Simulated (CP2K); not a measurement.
**CH4Mg (SMILES [CH3][MgH]), step by step**

Wanted: energy and forces (PM3), then energy and forces, then energy and forces, then energy and gradient, then energy and gradient, then energy and forces of CH4Mg. 

The results are computed with CP2K 2026.2.

1 further run of the same task is left out (set aside as unsound or not needed).

## 1. The molecule

CH4Mg has 6 atoms, charge 0, and is taken as a singlet. SMILES: `[CH3][MgH]`. One bond was lengthened or shortened from a relaxed shape.

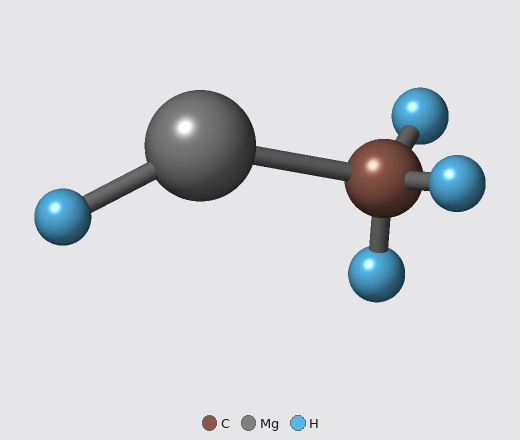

Viewed from a chosen angle; carbon brown, magnesium grey, hydrogen blue.

## 2. Energy and forces at PM3 (run 1)

mol.inp reads:

```
&FORCE_EVAL
  METHOD Quickstep
  &DFT
    &QS
      METHOD PM3
      EPS_DEFAULT 1.0E-10
      &SE
        &COULOMB
          CUTOFF [angstrom] 50
          RC_RANGE [angstrom] 0
        &END COULOMB
        &EXCHANGE
          CUTOFF [angstrom] 50
          RC_RANGE [angstrom] 0
        &END EXCHANGE
      &END SE
    &END QS
    &POISSON
      PERIODIC NONE
      POISSON_SOLVER ANALYTIC
    &END POISSON
    &SCF
      SCF_GUESS ATOMIC
      EPS_SCF 1.0E-07
      MAX_SCF 100
      ADDED_MOS 2
      &DIAGONALIZATION
        ALGORITHM STANDARD
      &END DIAGONALIZATION
      &MIXING
        METHOD DIRECT_P_MIXING
        ALPHA 0.4
      &END MIXING
    &END SCF
    &PRINT
      &MOMENTS
        PERIODIC F
        REFERENCE COM
        MAX_MOMENT 1
      &END MOMENTS
      &MO ON
        ENERGIES T
        OCCUPATION_NUMBERS T
        NDIGITS 6
        &EACH
          QS_SCF 0
        &END EACH
        ADD_LAST NUMERIC
      &END MO
      &HIRSHFELD OFF
      &END HIRSHFELD
    &END PRINT
  &END DFT
  &SUBSYS
    &CELL
      ABC 13.5 15.4 15
      PERIODIC NONE
    &END CELL
    &COORD
      C      6.759275     6.725982     6.651171
      Mg     7.428602     7.912208     8.254949
      H      6.260995     7.450142     5.994691
      H      6.003785     5.990682     6.934271
      H      7.496215     6.203452     6.042751
      H      7.247432     9.409318     9.005309
    &END COORD
  &END SUBSYS
  &PRINT
    &FORCES ON
    &END FORCES
  &END PRINT
&END FORCE_EVAL

&GLOBAL
  PROJECT mol
  RUN_TYPE ENERGY_FORCE
  PRINT_LEVEL MEDIUM
&END GLOBAL
```

On the command line:

```
$ OMP_NUM_THREADS=1 cp2k.psmp -i mol.inp > mol.out 2>&1
```

The log of the run, cut to the lines that bear on the results:

```text
CP2K| version string:                                       CP2K version 2026.2
[...]
 GLOBAL| Method name                                                        CP2K
[...]
 GLOBAL| Run type                                                   ENERGY_FORCE
[...]
                             - Atoms:                                          6
[...]
                             - Spherical basis functions:                     12
[...]
 Number of electrons:                                                         10
[...]
     1 P_Mix/Diag. 0.40E+00    0.0     0.62734765        -4.8919356338 -4.89E+00
[...]
    21 DIIS/Diag.  0.24E-07    0.0     0.00000003        -7.4371084782 -2.31E-14
  *** SCF run converged in    21 steps ***
  Core-core repulsion energy [eV]:                            252.74195414882453
  Core Hamiltonian energy [eV]:                              -285.89037951651727
  Two-electron integral energy [eV]:                         -338.45117643215741
  Electronic energy [eV]:                                    -455.11596773259595
  Total energy [eV]:                                         -202.37401358377147
  Atomic reference energy [eV]:                               204.04193723475643
  Heat of formation [kcal/mol]:                                38.46323618092924
[...]
 SE_DIPOLE| Moment [Debye]         -1.11260997       0.91136681      -0.78193822
 SE_DIPOLE| Derivative [a.u.]       0.00000000       0.00000000       0.00000000
 ENERGY| Total FORCE_EVAL ( QS ) energy [hartree]             -7.437108478222857
 FORCES| Atomic forces [hartree/bohr]
 FORCES|   Atom     x               y               z               |f|
 FORCES|      1 -1.17451436E-03  1.41570205E-02  8.32346949E-03   1.64645333E-02
 FORCES|      2 -1.78495494E-02 -2.98994412E-02 -4.10039228E-02   5.37950247E-02
 FORCES|      3  5.69749231E-03  3.29909898E-06  9.36782421E-03   1.09643769E-02
 FORCES|      4  6.41144854E-03  7.43224406E-03  9.38448839E-03   1.35798949E-02
 FORCES|      5  5.23430107E-03  6.37969046E-03  1.05469727E-02   1.33916762E-02
 FORCES|      6  1.68082180E-03  1.92718709E-03  3.38116805E-03   4.23928171E-03
 FORCES| Sum     7.63278329E-17 -8.32667268E-17  9.71445147E-17
 FORCES| Total atomic force                                       1.48984370E-16
[...]
```

Wall time 0.42 s (1 thread of Arm Neoverse N1, shared host); peak memory 0.13 GiB.

## 3. Energy and forces at PM3 (run 2)

qs.inp reads:

```
&GLOBAL
  PROJECT qs
  RUN_TYPE ENERGY_FORCE
  PRINT_LEVEL MEDIUM
&END GLOBAL

&FORCE_EVAL
  METHOD Quickstep
  &DFT
    CHARGE 0
    MULTIPLICITY 1
    # Quickstep
    &QS
      METHOD PM3
      EPS_DEFAULT 1.0E-10
      &SE
        &COULOMB
          CUTOFF [angstrom] 50
          RC_RANGE [angstrom] 0
        &END COULOMB
        &EXCHANGE
          CUTOFF [angstrom] 50
          RC_RANGE [angstrom] 0
        &END EXCHANGE
      &END SE
    &END QS
    # isolated system
    &POISSON
      PERIODIC NONE
      POISSON_SOLVER ANALYTIC
    &END POISSON
    &SCF
      SCF_GUESS ATOMIC
      EPS_SCF 1.0E-07
      MAX_SCF 100
      ADDED_MOS 2
      &DIAGONALIZATION
        ALGORITHM STANDARD
      &END DIAGONALIZATION
      &MIXING
        METHOD DIRECT_P_MIXING
        ALPHA 0.4
      &END MIXING
    &END SCF
    # extra output
    &PRINT
      &MOMENTS
        PERIODIC F
        REFERENCE COM
        MAX_MOMENT 1
      &END MOMENTS
      &MO ON
        ENERGIES T
        OCCUPATION_NUMBERS T
        NDIGITS 6
        &EACH
          QS_SCF 0
        &END EACH
        ADD_LAST NUMERIC
      &END MO
      &HIRSHFELD OFF
      &END HIRSHFELD
    &END PRINT
  &END DFT
  &SUBSYS
    &CELL
      ABC [angstrom] 13.6 15.7 15.4
      PERIODIC NONE
    &END CELL
    &COORD
      C      6.759404     6.727682     6.650670
      Mg     7.596086     8.210508     8.655450
      H      6.261124     7.451842     5.994190
      H      6.003914     5.992382     6.933770
      H      7.496344     6.205152     6.042250
      H      7.414916     9.707618     9.405810
    &END COORD
  &END SUBSYS
  &PRINT
    &FORCES ON
    &END FORCES
  &END PRINT
&END FORCE_EVAL
```

On the command line:

```
$ OMP_NUM_THREADS=1 cp2k.psmp -i qs.inp -o qs.out
```

The log of the run, cut to the lines that bear on the results:

```text
CP2K| version string:                                       CP2K version 2026.2
[...]
 GLOBAL| Method name                                                        CP2K
[...]
 GLOBAL| Run type                                                   ENERGY_FORCE
[...]
                             - Atoms:                                          6
[...]
                             - Spherical basis functions:                     12
[...]
 Number of electrons:                                                         10
[...]
     1 P_Mix/Diag. 0.40E+00    0.0     0.63532259        -4.9212829658 -4.92E+00
[...]
    21 DIIS/Diag.  0.48E-07    0.0     0.00000008        -7.3859305848 -3.02E-14
  *** SCF run converged in    21 steps ***
  Core-core repulsion energy [eV]:                            239.94108789269796
  Core Hamiltonian energy [eV]:                              -282.76735692343919
  Two-electron integral energy [eV]:                         -316.31024650013944
  Electronic energy [eV]:                                    -440.92248017350892
  Total energy [eV]:                                         -200.98139228081095
  Atomic reference energy [eV]:                               204.04193723475643
  Heat of formation [kcal/mol]:                                70.57784889400665
[...]
 SE_DIPOLE| Moment [Debye]         -1.14414045       0.60559218      -1.02404975
 SE_DIPOLE| Derivative [a.u.]       0.00000000       0.00000000       0.00000000
 ENERGY| Total FORCE_EVAL ( QS ) energy [hartree]             -7.385930584797771
 FORCES| Atomic forces [hartree/bohr]
 FORCES|   Atom     x               y               z               |f|
 FORCES|      1  9.85938028E-03  3.56859837E-02  3.60907881E-02   5.17034021E-02
 FORCES|      2 -2.81009243E-02 -4.48051998E-02 -6.42921022E-02   8.32504791E-02
 FORCES|      3  5.23157688E-03  7.70078315E-04  8.37509372E-03   9.90477723E-03
 FORCES|      4  4.11976254E-03  3.79430632E-03  8.43652625E-03   1.01264100E-02
 FORCES|      5  6.57198740E-03  3.89046217E-03  8.06879098E-03   1.11100001E-02
 FORCES|      6  2.31821722E-03  6.64369323E-04  3.32090318E-03   4.10413396E-03
 FORCES| Sum    -4.16333634E-17 -5.55111512E-17  2.77555756E-17
 FORCES| Total atomic force                                       7.47341745E-17
[...]
```

Run time: 0.44 s. Hardware: 1 thread of Arm Neoverse N1, shared host; peak memory 0.13 GiB.

## 4. Energy and gradient at PM3 (run 3)

run.inp reads:

```
&GLOBAL
    PROJECT_NAME run
    RUN_TYPE ENERGY_FORCE
    PRINT_LEVEL MEDIUM
&END GLOBAL

&FORCE_EVAL
    METHOD QS
    &DFT
        &QS
            METHOD PM3
            EPS_DEFAULT 1.0E-10
            &SE
                &COULOMB
                    CUTOFF [angstrom] 50
                    RC_RANGE [angstrom] 0
                &END COULOMB
                &EXCHANGE
                    CUTOFF [angstrom] 50
                    RC_RANGE [angstrom] 0
                &END EXCHANGE
            &END SE
        &END QS
        # cluster boundary conditions
        &POISSON
            PERIODIC NONE
            POISSON_SOLVER ANALYTIC
        &END POISSON
        &SCF
            SCF_GUESS ATOMIC
            EPS_SCF 1.0E-07
            MAX_SCF 100
            ADDED_MOS 2
            &DIAGONALIZATION
                ALGORITHM STANDARD
            &END DIAGONALIZATION
            &MIXING
                METHOD DIRECT_P_MIXING
                ALPHA 0.4
            &END MIXING
        &END SCF
        &PRINT
            &MOMENTS
                PERIODIC F
                REFERENCE COM
                MAX_MOMENT 1
            &END MOMENTS
            &MO ON
                ENERGIES T
                OCCUPATION_NUMBERS T
                NDIGITS 6
                &EACH
                    QS_SCF 0
                &END EACH
                ADD_LAST NUMERIC
            &END MO
            &HIRSHFELD OFF
            &END HIRSHFELD
        &END PRINT
    &END DFT
    &SUBSYS
        # box in angstrom
        &CELL
            ABC 13.8 16 15.8
            PERIODIC NONE
        &END CELL
        &COORD
            C      6.775742     6.729411     6.650207
            Mg     7.779748     8.508779     9.055913
            H      6.277462     7.453571     5.993727
            H      6.020252     5.994111     6.933307
            H      7.512682     6.206881     6.041787
            H      7.598578    10.005889     9.806273
        &END COORD
    &END SUBSYS
    &PRINT
        &FORCES ON
        &END FORCES
    &END PRINT
&END FORCE_EVAL
```

On the command line:

```
$ OMP_NUM_THREADS=1 cp2k.psmp run.inp > run.out
```

The log of the run, cut to the lines that bear on the results:

```text
CP2K| version string:                                       CP2K version 2026.2
[...]
 GLOBAL| Method name                                                        CP2K
[...]
 GLOBAL| Run type                                                   ENERGY_FORCE
[...]
                             - Atoms:                                          6
[...]
                             - Spherical basis functions:                     12
[...]
 Number of electrons:                                                         10
[...]
     1 P_Mix/Diag. 0.40E+00    0.0     0.64029604        -4.9219534468 -4.92E+00
[...]
    24 DIIS/Diag.  0.63E-07    0.0     0.00000008        -7.3293586551  8.88E-15
  *** SCF run converged in    24 steps ***
  Core-core repulsion energy [eV]:                            230.23207953063084
  Core Hamiltonian energy [eV]:                              -281.07196946918725
  Two-electron integral energy [eV]:                         -297.20420369353417
  Electronic energy [eV]:                                    -429.67407131595434
  Total energy [eV]:                                         -199.44199178532352
  Atomic reference energy [eV]:                               204.04193723475643
  Heat of formation [kcal/mol]:                               106.07727046525581
[...]
 SE_DIPOLE| Moment [Debye]         -1.01707563       0.40311968      -1.00014842
 SE_DIPOLE| Derivative [a.u.]       0.00000000       0.00000000       0.00000000
 ENERGY| Total FORCE_EVAL ( QS ) energy [hartree]             -7.329358655064159
 FORCES| Atomic forces [hartree/bohr]
 FORCES|   Atom     x               y               z               |f|
 FORCES|      1 -9.03876139E-03  4.29743975E-03 -7.84224149E-03   1.27148711E-02
 FORCES|      2 -1.28926131E-02 -1.75613678E-02 -2.74750162E-02   3.50641929E-02
 FORCES|      3  6.26639960E-03  2.70219538E-03  1.05647679E-02   1.25771199E-02
 FORCES|      4  5.30955099E-03  5.28567470E-03  1.13962481E-02   1.36383342E-02
 FORCES|      5  8.08501200E-03  5.38484744E-03  1.06050927E-02   1.43816547E-02
 FORCES|      6  2.27041194E-03 -1.08789509E-04  2.75114891E-03   3.56867284E-03
 FORCES| Sum     5.20417043E-18  9.71445147E-17 -1.38777878E-16
 FORCES| Total atomic force                                       1.69479909E-16
[...]
```

It took 0.42 s on 1 thread of Arm Neoverse N1, shared host; peak memory 0.13 GiB.

(Continued in part 2 of 2.)
